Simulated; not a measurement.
# How the conductance of Rh/LiH/Pt changes with thickness, part 4 of 6

How fast does the current through Rh/LiH/Pt fall with each added layer? The lower electrode is Rh fcc(001), the upper one Pt fcc(001); the barrier is LiH rock salt(001) (non-polar). In the first transport cell, after relaxation, the nearest pair of electrode and barrier is Rh–Li at 2.94 Å, along the normal, at the lower face and Pt–Li at 2.93 Å, along the normal, at the upper one. All share a net of side 2.772 Å, which strains the lower electrode by +2.4 %, the upper one by -1.2 % and the barrier by -2.2 %, against typed lattice constants near PBE's. The first steps treat the bulk electrodes alone.

PBE DFT, plane waves, PAW files (the session's first sound run).

So far. Step 4 (Relaxing the interfaces): The largest force component on a free atom ends at 0.027 eV/Å. The work functions of the outer faces are 5.08 and 5.62 eV.

## Step 5: T(E) of the junction

This step: PBE DFT, plane waves, PAW files; ballistic transmission by layer matching between semi-infinite leads.

System of this step: Rh/LiH/Pt. The cell holds 27 atoms: 11 Rh, 4 H, 4 Li and 8 Pt. Its edges and angles: a = 2.772 Å, b = 2.772 Å, c = 58.706 Å, α = 90.0°, β = 90.0°, γ = 90.0°. Regions: left electrode, 11 atoms (11 Rh); barrier, 8 atoms (4 H and 4 Li); right electrode, 8 atoms (8 Pt). Vacuum lies along c.

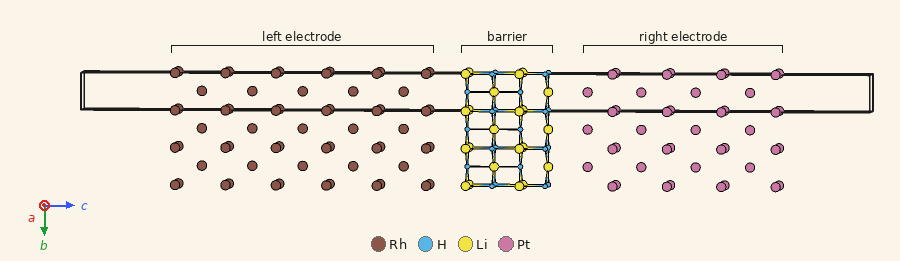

The cell of this step (rhodium brown, hydrogen blue, lithium yellow, platinum pink). 1×3×1 cells are drawn. Some periodic images of atoms are drawn too.

The relaxed core is set between ideal electrode layers (this cell holds 4 atomic planes between the electrodes; where that differs from the relaxed slab, whole periods were copied in or cut out without a new relaxation), which the solver continues as semi-infinite leads. A wide energy window on a coarse mesh (12×12) shows where the Fermi level lies against the barrier's bands; the projected density of states shows how far the metals' states reach in.

input.yaml

```yaml
crystal:
  lattice:
    - [2.772, 0.0, 0.0]
    - [0.0, 2.772, 0.0]
    - [0.0, 0.0, 58.7059740358]
  atoms:
    - { symbol: Rh, position: [0.0, 0.0, 0.1192382907] }
    - { symbol: Rh, position: [0.5, 0.5, 0.1512094499] }
    - { symbol: Rh, position: [0.0, 0.0, 0.1831806091] }
    - { symbol: Rh, position: [0.5, 0.5, 0.2151517682] }
    - { symbol: Rh, position: [0.0, 0.0, 0.2471229274] }
    - { symbol: Rh, position: [0.5, 0.5, 0.2790940866] }
    - { symbol: Rh, position: [0.0, 0.0, 0.3110652458] }
    - { symbol: Rh, position: [0.5, 0.5, 0.3430364049] }
    - { symbol: Rh, position: [0.0, 0.0, 0.3750075641] }
    - { symbol: Rh, position: [0.5, 0.5, 0.4069787233] }
    - { symbol: Rh, position: [0.0, 0.0, 0.4374659346] }
    - { symbol: H, position: [0.5, 0.5, 0.4875752237] }
    - { symbol: Li, position: [0.0, 0.0, 0.4875378799] }
    - { symbol: H, position: [0.0, 0.0, 0.5210453236] }
    - { symbol: Li, position: [0.5, 0.5, 0.521607928] }
    - { symbol: H, position: [0.5, 0.5, 0.5551019361] }
    - { symbol: Li, position: [0.0, 0.0, 0.5557328534] }
    - { symbol: H, position: [0.0, 0.0, 0.5884289515] }
    - { symbol: Li, position: [0.5, 0.5, 0.5904440854] }
    - { symbol: Pt, position: [0.5, 0.5, 0.6403373476] }
    - { symbol: Pt, position: [0.0, 0.0, 0.6738133836] }
    - { symbol: Pt, position: [0.5, 0.5, 0.7083047712] }
    - { symbol: Pt, position: [0.0, 0.0, 0.7427961588] }
    - { symbol: Pt, position: [0.5, 0.5, 0.7772875465] }
    - { symbol: Pt, position: [0.0, 0.0, 0.8117789341] }
    - { symbol: Pt, position: [0.5, 0.5, 0.8462703217] }
    - { symbol: Pt, position: [0.0, 0.0, 0.8807617093] }
kpoints:
  mp_grid: { grid: [10, 10, 1] }
scf:
  occupations: { method: fermi_dirac, width: 0.1 }
  max_iter: 150
hamiltonian:
  xc: pbe
output:
  transmission:
    kmesh: [12, 12]
    e_range: [-2, 3]
    de: 0.1
    leads: [[4, 5], [23, 24]]
  dos: { projected: true, e_range: [-6, 5], de: 0.05 }
  write_potential: true
  write_density: true
  volumetric_format: npy
  elf: true
```

Launch:

```bash
> dft run input.yaml --threads 4 --pin off --max-ram 12288MiB --backend cpu --events-out ev --progress --plain --runs-dir out
```

Numbers of over 12 decimals in the logs are rounded to 6 here.

What it wrote:

```text
[...]
Crystal: 27 atoms, lattice volume = 451.096 Å³
Basis set: ecut = 420 eV, 8961 PW (Γ)
Bands: 209, of which v1, the nominal top of the filled ones, is band 174 counted from 1 (173 counted from 0)
Symmetry: 8 space group operations
[...]
k-points: 21 of 100
[...]
SCF iter   1: F=—  HF=-171498.001864 eV  |F-HF|=—  |Δ(HF+E_count)|=         —  Δρ=1.67e-2  dr2=5.71e1  ethr=1.77e-3  ⟨swp⟩=6.3  Hψ=15757  notcnv=0  defer=149
[...]
SCF iter  14: F=-171497.566384 eV  HF=-171497.566384 eV  |F-HF|=3.86e-8  |Δ(HF+E_count)|=   1.57e-7  Δρ=2.03e-6  dr2=4.41e-8  ethr=2.88e-11  ⟨swp⟩=10.9  Hψ=14817  notcnv=0
SCF 1 converged in 14 iterations: F = -171497.566384 eV  dr2 = 4.41e-8
[...]
transmission: 164 of 1624 steps passed
transmission: 326 of 1624 steps passed
[...]
transmission: 1624 of 1624 steps passed
WARN: The output density's exchange-correlation potential varies sharply where the density is thin. Do not read a vacuum level from v_tot or v_xc, or from such a field of the output density. On a cell that repeats whose density bears no net charge and no dipole along the vacuum's axis use v_es (v_loc + v_h of the components); under efield.dipole_correction with no amplitude use v_es + v_field, which holds any externa [...]
SCF converged after 14 iterations
Free energy (F): -171497.566384 eV
[...]
Internal energy: -171496.508145 eV  (E = F + TS)
E sigma→0 (E₀):  -171497.037265 eV
Entropy (-TS):   -1.058240 eV (-39.194 meV/atom)
Fermi energy:    12.486168 eV
[...]
--- Band table (eV; the first three rows and the last of 21) ---
  k-point 0: bands = [... 170 lower, 12.0847, 12.1225, 12.2091, 12.3202, 12.3202, 12.3471, 12.4601, 12.5252, ... 31 higher]
  k-point 1: bands = [... 170 lower, 11.9404, 12.0703, 12.1409, 12.1681, 12.1958, 12.2455, 12.2804, 12.3369, ... 31 higher]
  k-point 2: bands = [... 170 lower, 11.8601, 11.8817, 11.9430, 11.9534, 12.0239, 12.0516, 12.0975, 12.3025, ... 31 higher]
  k-point 20: bands = [... 170 lower, 13.2101, 13.2131, 13.2136, 13.2530, 13.2530, 13.5547, 13.6478, 13.6623, ... 31 higher]
--- Transmission ---
  basis      : 69 plane waves across, 58 finite elements along
  points     : 28, standing for a mesh of 12 x 12
  energies   : 51 from -2.000000 to 3.000000 eV about the Fermi level, 0.100000 eV apart; the leads are filled to 0.000000 eV, and channels, transmission and decay are at 0.000000 eV
  crystal 0  : Rh1, at the sites [4, 5], period 1.8769 Å, over 18.77 Å; its Hamiltonian steps by up to 1.8 meV
    offset         : up to 0.0000 Å between an atom of the period and one for which it stands
    channels       : 1.972222e0 a spin
    conductance    : none, the energies end too early or step too widely for 300 K: set another output.transmission.e_range or a lower de, or, where they end at an eighth of basis.ecutwfc, a higher one
    slowest decay  : 0.0680 /Å at (0.5000, 0.2500)
  crystal 1  : Pt1, at the sites [23, 24], period 2.0249 Å, over 14.17 Å; its Hamiltonian steps by up to 13.5 meV
[...]
channels       : 1.819444e0 a spin
[...]
slowest decay  : 0.0228 /Å at (0.4167, 0.1667)
  junction   : crystal 0 to crystal 1, 16.14 to 43.92 Å
    transmission   : 6.234082e-2 a spin
[...]
```

Wall time 2.9 min (4 threads of Arm Neoverse V1, shared host); peak memory 3.4 GiB.

The column dr2 measures how far the density is from self-consistency, as an energy; F and HF (Harris–Foulkes) agree once it is small.

Numbers from this step:

```yaml
free_energy: -171497.5664 eV
fermi_energy: 12.49 eV
level_to_which_the_leads_are_filled: 0 eV from the Fermi level
transmission_at_the_fermi_level_a_spin_zone_mean: 0.06234
channels_of_the_lower_lead: 1.972
channels_of_the_upper_lead: 1.819
potential_step_in_the_lower_lead: 1.8 meV
potential_step_in_the_upper_lead: 13.5 meV
```

One spin. Table of transmission, zone mean by energy, zero at the Fermi level:

```
energy (eV)  transmission, zone mean
    -2.0000                    0.188
    -1.8000                    0.181
    -1.5000                    0.295
    -1.3000                    0.202
    -1.2000                    0.216
    -1.0000                    0.214
    -0.8000                    0.152
    -0.7000                    0.189
    -0.5000                    0.133
    -0.3000                    0.156
     0.0000                   0.0623
     0.2000                   0.0349
     0.5000                   0.0239
     0.7000                   0.0187
     1.0000                   0.0157
     1.2000                   0.0154
     1.5000                   0.0132
     1.7000                   0.0142
     2.0000                   0.0170
     2.2000                   0.0200
     2.5000                   0.0253
     2.7000                   0.0171
     3.0000                   0.0218
```

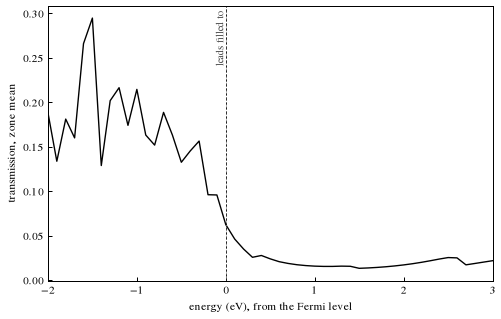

Transmission, zone mean against energy.

One spin. Open channels, zone mean against energy, zero at the Fermi level:

```
energy (eV)  lower lead  upper lead
     -2.000        2.03        2.29
     -1.500        2.18        1.83
     -1.000        2.37        2.06
     -0.500        2.03        2.06
      0.000        1.97        1.82
      0.500        1.95       0.951
      1.000       0.854       0.868
      1.500       0.840       0.917
      2.000       0.868       0.889
      2.500       0.924        1.07
      3.000       0.965       0.986
```

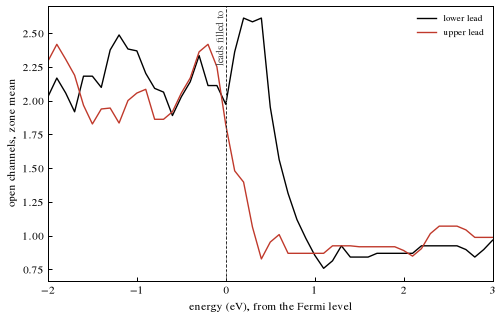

Open channels, zone mean against energy.

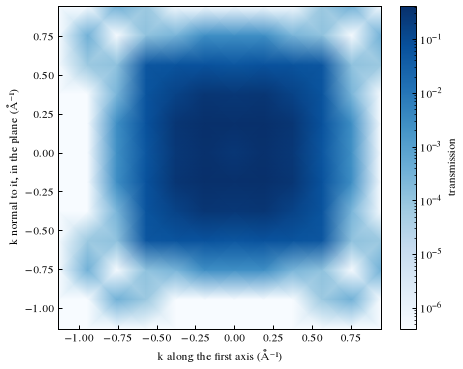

Transmission over k1 and k2. At 0.0000 eV from the Fermi level; zeros and values more than six decades under the largest are shown at that floor.

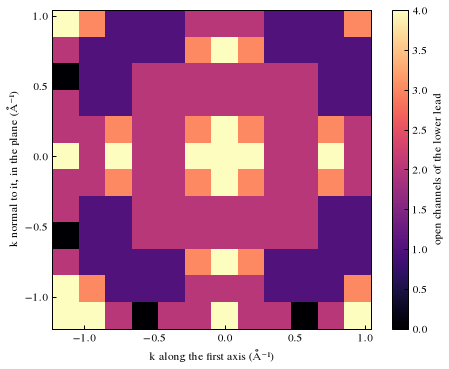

Open channels of the lower lead over k1 and k2. At 0.0000 eV from the Fermi level.

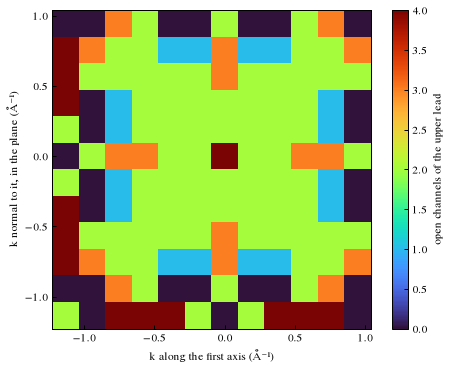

Open channels of the upper lead over k1 and k2. At 0.0000 eV from the Fermi level.

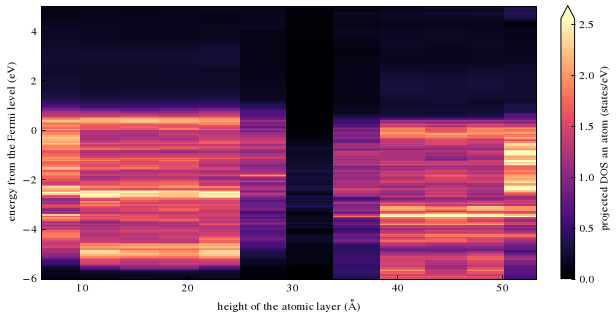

Projected DOS an atom over height of the atomic layer and energy from the Fermi level. Layers: Rh Rh Rh Rh Rh Rh Rh Rh Rh Rh Rh LiH LiH LiH LiH Pt Pt Pt Pt Pt Pt Pt Pt; projections on atoms miss part of the total, and the computed bands can run out at the top of the range; a column is the mean of 2 neighbouring layers, the last of those left over.

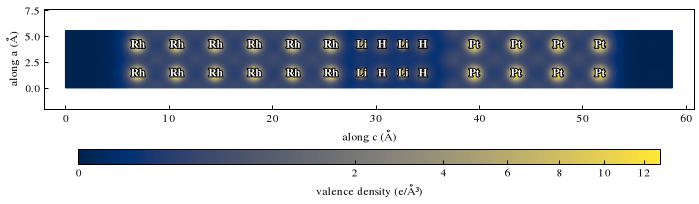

Valence density in the ca plane at fractional y = 0.000, with atoms of Rh and Li and H and Pt within 0.2 Å of it. It is the smooth field of the valence electrons, not physical close to the nuclei. The map starts off the cell's origin, so that atoms lie inside it. The colour scale is stretched toward low values.

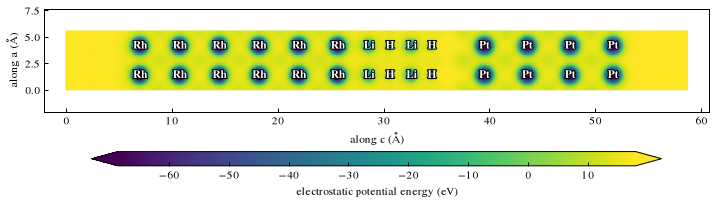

Electrostatic potential energy in the ca plane at fractional y = 0.000, with atoms of Rh and Li and H and Pt within 0.2 Å of it. With pseudopotentials it is smooth inside the atoms' cores, unlike the true potential. The map starts off the cell's origin, so that atoms lie inside it.

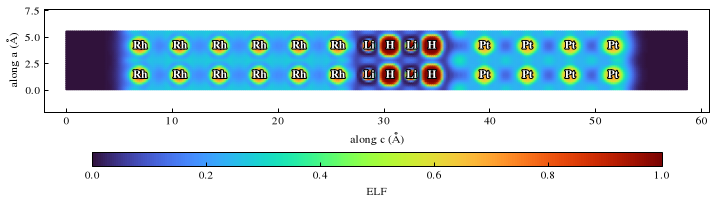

ELF in the ca plane at fractional y = 0.000, with atoms of Rh and Li and H and Pt within 0.2 Å of it. It is the smooth field of the valence electrons, not physical close to the nuclei. The map starts off the cell's origin, so that atoms lie inside it.

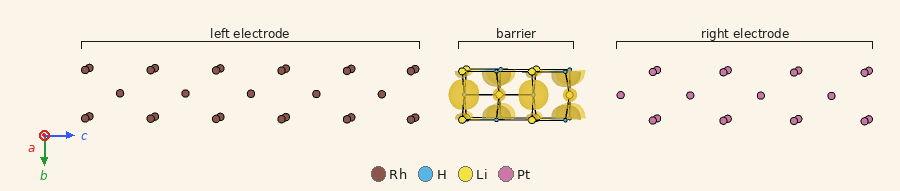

Surface of ELF = 0.85.

At the Fermi level the transmission is 0.062, as a zone mean for one spin on this coarse mesh. At the Fermi level the layers of this cell's barrier hold from 0.050 to 0.15 states an eV and atom. In the worse lead the potential repeats within 14 meV, which the program lets pass.

## Step 6: Conductance, atomic planes in the barrier 2, gap between the electrodes 7.91 Å

System of this step: Rh/LiH/Pt. The cell holds 23 atoms: 11 Rh, 2 H, 2 Li and 8 Pt. Cell: a = 2.772 Å, b = 2.772 Å, c = 54.703 Å, α = 90.0°, β = 90.0°, γ = 90.0°. Regions: left electrode, 11 atoms (11 Rh); barrier, 4 atoms (2 H and 2 Li); right electrode, 8 atoms (8 Pt). Vacuum lies along c.

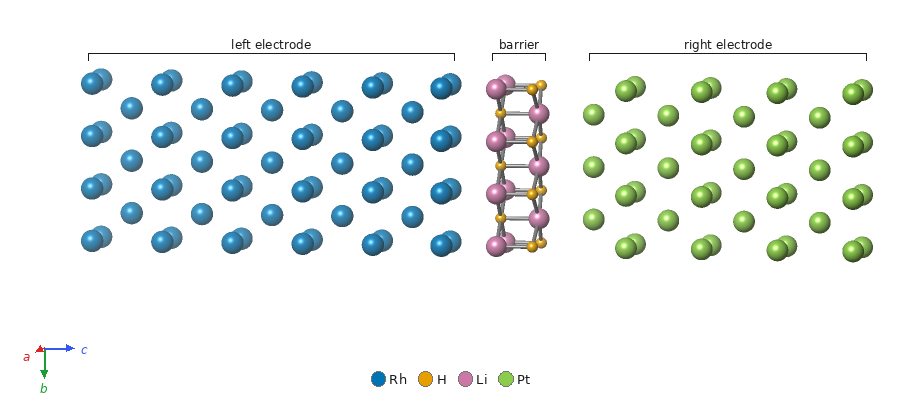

The cell of this step (rhodium blue, hydrogen orange, lithium pink, platinum green). 1×3×1 cells are drawn. Some periodic images of atoms are drawn too.

The conductance needs T(E) within ten thermal energies of the Fermi level, on steps under 1.5 kT, and a finer mesh (26×26), since the current can rest on few wavevectors.

input.yaml

```yaml
crystal:
  lattice:
    - [2.772, 0.0, 0.0]
    - [0.0, 2.772, 0.0]
    - [0.0, 0.0, 54.7033104381]
  atoms:
    - { symbol: Rh, position: [0.0, 0.0, 0.1279630052] }
    - { symbol: Rh, position: [0.5, 0.5, 0.1622735072] }
    - { symbol: Rh, position: [0.0, 0.0, 0.1965840092] }
    - { symbol: Rh, position: [0.5, 0.5, 0.2308945111] }
    - { symbol: Rh, position: [0.0, 0.0, 0.2652050131] }
    - { symbol: Rh, position: [0.5, 0.5, 0.299515515] }
    - { symbol: Rh, position: [0.0, 0.0, 0.333826017] }
    - { symbol: Rh, position: [0.5, 0.5, 0.368136519] }
    - { symbol: Rh, position: [0.0, 0.0, 0.4024470209] }
    - { symbol: Rh, position: [0.5, 0.5, 0.4367575229] }
    - { symbol: Rh, position: [0.0, 0.0, 0.4694754959] }
    - { symbol: H, position: [0.5, 0.5, 0.5232513022] }
    - { symbol: Li, position: [0.0, 0.0, 0.523211226] }
    - { symbol: H, position: [0.0, 0.0, 0.5583141296] }
    - { symbol: Li, position: [0.5, 0.5, 0.5604767116] }
    - { symbol: Pt, position: [0.5, 0.5, 0.6140206842] }
    - { symbol: Pt, position: [0.0, 0.0, 0.6499461755] }
    - { symbol: Pt, position: [0.5, 0.5, 0.6869613121] }
    - { symbol: Pt, position: [0.0, 0.0, 0.7239764486] }
    - { symbol: Pt, position: [0.5, 0.5, 0.7609915851] }
    - { symbol: Pt, position: [0.0, 0.0, 0.7980067217] }
    - { symbol: Pt, position: [0.5, 0.5, 0.8350218582] }
    - { symbol: Pt, position: [0.0, 0.0, 0.8720369948] }
kpoints:
  mp_grid: { grid: [10, 10, 1] }
scf:
  occupations: { method: fermi_dirac, width: 0.1 }
  max_iter: 150
hamiltonian:
  xc: pbe
output:
  transmission:
    kmesh: [26, 26]
    e_range: [-0.26, 0.27]
    de: 0.0375
    leads: [[4, 5], [19, 20]]
```

What it wrote:

```text
[...]
Crystal: 23 atoms, lattice volume = 420.339 Å³
Basis set: ecut = 420 eV, 8371 PW (Γ)
Bands: 204, of which v1, the nominal top of the filled ones, is band 170 counted from 1 (169 counted from 0)
Symmetry: 8 space group operations
[...]
k-points: 21 of 100
[...]
SCF iter   1: F=—  HF=-171055.118039 eV  |F-HF|=—  |Δ(HF+E_count)|=         —  Δρ=2.02e-2  dr2=1.13e2  ethr=1.77e-3  ⟨swp⟩=6.1  Hψ=15123  notcnv=0  defer=130
[...]
SCF iter  11: F=-171054.803932 eV  HF=-171054.803932 eV  |F-HF|=2.41e-8  |Δ(HF+E_count)|=   1.35e-8  Δρ=1.63e-6  dr2=2.85e-8  ethr=2.95e-11  ⟨swp⟩=11.8  Hψ=13106  notcnv=0
SCF 1 converged in 11 iterations: F = -171054.803932 eV  dr2 = 2.85e-8
[...]
transmission: 538 of 5355 steps passed
transmission: 1071 of 5355 steps passed
[...]
transmission: 5355 of 5355 steps passed
SCF converged after 11 iterations
Free energy (F): -171054.803932 eV
[...]
Internal energy: -171053.749313 eV  (E = F + TS)
E sigma→0 (E₀):  -171054.276623 eV
Entropy (-TS):   -1.054619 eV (-45.853 meV/atom)
Fermi energy:    13.314012 eV
[...]
--- Band table (eV; the first three rows and the last of 21) ---
  k-point 0: bands = [... 166 lower, 12.9124, 12.9148, 13.0369, 13.1473, 13.1473, 13.1747, 13.2879, 13.3520, ... 30 higher]
  k-point 1: bands = [... 166 lower, 12.7541, 12.8976, 12.9464, 12.9958, 13.0234, 13.0507, 13.1075, 13.1600, ... 30 higher]
  k-point 2: bands = [... 166 lower, 12.6877, 12.7089, 12.7134, 12.7812, 12.8515, 12.8785, 12.9328, 13.1299, ... 30 higher]
  k-point 20: bands = [... 166 lower, 14.0379, 14.0409, 14.0425, 14.0809, 14.0809, 14.3808, 14.4756, 14.4876, ... 30 higher]
--- Transmission ---
  basis      : 69 plane waves across, 51 finite elements along
  points     : 105, standing for a mesh of 26 x 26
  filling    : by the input's occupations and mesh, since the crystals that have channels conduct as metals do. If one of these is a semiconductor, that mesh has misplaced its level
[...]
filled         : 3.8 meV under the level at which it is neutral
    channels       : 2.284024e0 a spin
    conductance    : 2.2977e15 S/m² at 300 K; may be off by some 0.0 % by where its bands' edges are placed, 3.9 % from the k-mesh, 0.0 % from the distance to neutral
    slowest decay  : 0.0228 /Å at (0.4615, 0.2692)
[...]
filled         : 15.8 meV over the level at which it is neutral
    channels       : 2.097633e0 a spin
[...]
slowest decay  : 0.0176 /Å at (0.5000, 0.4231)
  junction   : crystal 0 to crystal 1, 16.14 to 39.92 Å
    transmission   : 1.797700e-1 a spin
    conductance    : 1.7994e14 S/m² at 300 K (1.8092e14 on every other point, 1.8282e14 on every other energy)
    error estimate : 1.6 % from the energy spacing and 0.0 % from band edges of the leads and from resonances (wavevectors taken as independent; lower de), 6.2 % from the k-mesh, 7.2 % from the steps of its leads' Hamiltonians or their offsets (lay more layers), 3.2 % from the distance to neutral
    resistance     : 5.0986e-3 Ω µm² beyond half of each lead's own
```

Elapsed: 3.4 min, on 4 threads; peak memory 2.6 GiB; 12 min of CPU time.

Numbers from this step:

* free energy: -171054.8039 eV
* Fermi energy: 13.31 eV
* transmission at the Fermi level (a spin, zone mean): 0.1798
* channels of the lower lead: 2.284
* channels of the upper lead: 2.098
* potential step in the lower lead: 1.9 meV
* ballistic conductance of the lower lead: 2.30e15 S/m²
* potential step in the upper lead: 13.4 meV
* ballistic conductance of the upper lead: 2.07e15 S/m²
* junction conductance: 1.80e14 S/m²
* error estimates by source, in the log's order: 1.6, 0, 6.2, 7.2, 3.2 %
* resistance-area product beyond the leads: 0.005099 Ω um²

One spin. The transmission, zone mean by energy, zero at the Fermi level:

```
energy (eV)  transmission, zone mean
     -0.260                    0.244
     -0.223                    0.238
     -0.185                    0.228
     -0.147                    0.223
     -0.110                    0.217
     -0.072                    0.201
     -0.035                    0.195
      0.003                    0.180
      0.040                    0.160
      0.077                    0.152
      0.115                    0.153
      0.152                    0.149
      0.190                    0.135
      0.228                    0.127
      0.265                    0.120
```

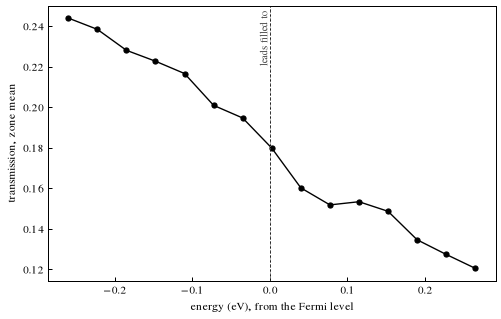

Transmission, zone mean against energy.

One spin. Table of open channels, zone mean by energy, zero at the Fermi level:

```
energy (eV)  lower lead  upper lead
     -0.260        2.06        2.30
     -0.223        2.06        2.41
     -0.185        2.09        2.35
     -0.147        2.20        2.31
     -0.110        2.21        2.21
     -0.072        2.25        2.21
     -0.035        2.27        2.15
      0.003        2.28        2.10
      0.040        2.28        1.94
      0.077        2.30        1.69
      0.115        2.36        1.55
      0.152        2.31        1.40
      0.190        2.42        1.30
      0.228        2.40        1.18
      0.265        2.53        1.09
```

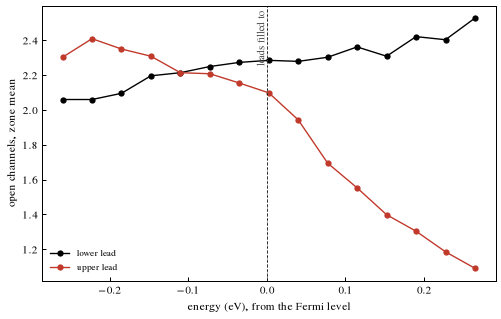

Open channels, zone mean, plotted against energy.

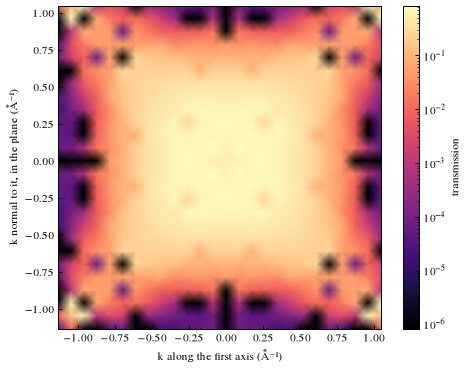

Transmission over k1 and k2. At 0.0025 eV from the Fermi level; zeros and values more than six decades under the largest are shown at that floor.

G = 1.8e14 S/m² (1/G = 0.00556 Ω µm²). The largest error estimate is 7.2 %, from the leads' potential steps. In the worse lead the potential repeats within 13 meV, which the program lets pass, though it still puts 7.2 % of error on the junction's conductance through them. By hand, Landauer's formula with T at one energy: G = (e²/h) ΣT / A = 3.874e-5 S × 0.360 / 7.684 Å² = 1.8e14 S/m², with T summed over both spins. The printed value averages T over the Fermi window and is 0.99 times this.

(Continued in part 5 of 6.)

[Logs are printed without paths, hosts, clocks, repeated set-up lines and the standing remarks that a program may print on its own settings, such as how far it seeks lower states.]

[Hosts, paths, dates, database ids (printed as entryN), source tags and the programs' standing remarks are cut or masked in the printed files.]
